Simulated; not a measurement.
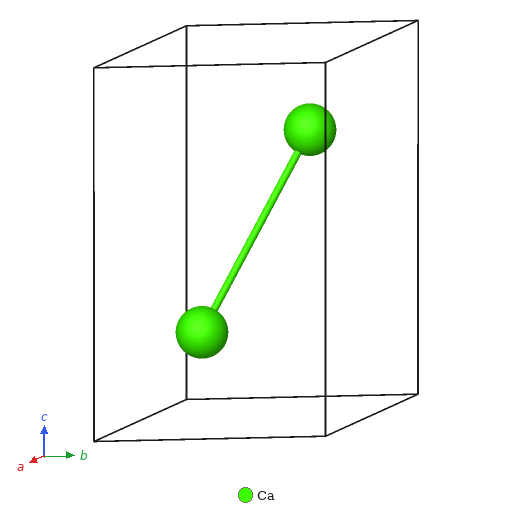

System: Ca, space group P6_3/mmc (No. 194). The picture shows the conventional cell.

Structure:
```
Ca
1.0
     3.91527    0.00000    0.00000
    -1.95763    3.39072    0.00000
     0.00000    0.00000    6.40109
Ca
2
Direct
  0.33333 0.66667 0.75000
  0.66667 0.33333 0.25000
```

Computed with an electronic-structure code: harmonic phonon frequencies at the zone centre with atoms at rest in the given cell, without the long-range term of polar modes, the three translations left out, imaginary frequencies are negative; plane waves with PAW datasets, Γ-centred k mesh. Level: PBE, no spin polarisation.

```json
{"setting": "wave cutoff", "value": "420 eV"}
{"setting": "k mesh", "value": "18×18×10"}
{"setting": "occupations", "value": "Fermi–Dirac"}
{"setting": "smearing width", "value": "0.15 eV"}
{"setting": "pressure", "value": "0 GPa"}
{"setting": "phonon method", "value": "linear response"}
```

Predict the zone-centre optical phonon frequencies (the three acoustic modes are left out).

No frequency is imaginary, so the structure is stable to these displacements (zone-boundary modes weren't tested here). The highest mode lies at 150.7 cm⁻¹. The optical modes lie at 73.4 (×2), 150.7 cm⁻¹.

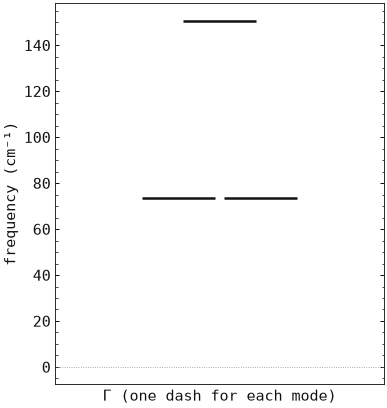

Note: metal sensitive to the k mesh.

Time and hardware: the PBE phonon run behind this took 2.6 min on one thread of AMD EPYC 7R43 (Zen 3), with a peak memory of 1.7 GiB. Launch command: `dft run input.yaml --threads 1 --pin off --max-ram 2560MiB --backend cpu --events-out ev --progress --plain --runs-dir out`. The host was shared with other jobs. The program was a development build.
